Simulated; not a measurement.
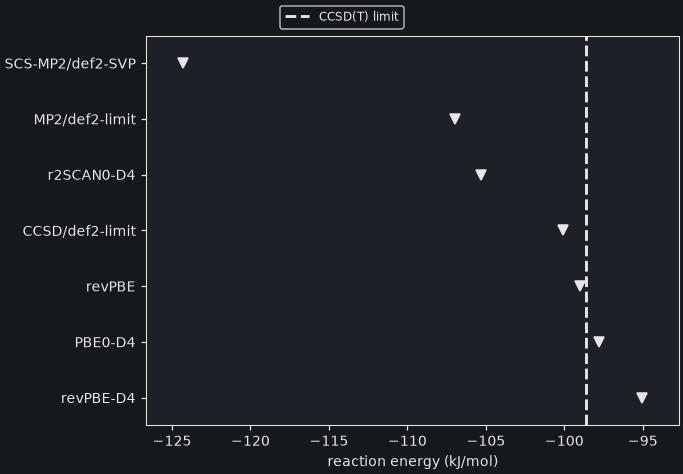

Electronic reaction energy of CH₆BFSSi (C[SiH2]B(F)S) + HCl (Cl) → BHSClF (FB(S)Cl) + CH₆Si (C[SiH3]) (SMILES in brackets) at several levels (functionals in def2-TZVPP unless a basis is named), isolated molecules at PBE0-D4 triple-zeta geometries, minima by their frequencies, no zero-point or thermal terms. The line is frozen-core CCSD(T) at the basis limit (MP2 extrapolated from triple and quadruple zeta, plus CCSD(T) less MP2 in a smaller set). No dispersion term is added to revPBE. The distance of SCS-MP2/def2-SVP to the limit includes basis error.

**Which level comes closest to the line (CCSD(T) limit), and which misses most?**

Closest revPBE (−99.0 kJ/mol), against −98.6 kJ/mol; farthest SCS-MP2/def2-SVP (−124.3 kJ/mol).

**Give the values.**

```csv
level,kJ/mol,less CCSD(T) limit
SCS-MP2/def2-SVP,−124.3,−25.7
MP2/def2-limit,−107.0,−8.4
r2SCAN0-D4,−105.3,−6.7
CCSD/def2-limit,−100.1,−1.5
revPBE,−99.0,−0.4
PBE0-D4,−97.8,0.8
revPBE-D4,−95.0,3.6
CCSD(T) limit,−98.6,0.0
```

Caveats: one conformer of each flexible molecule.
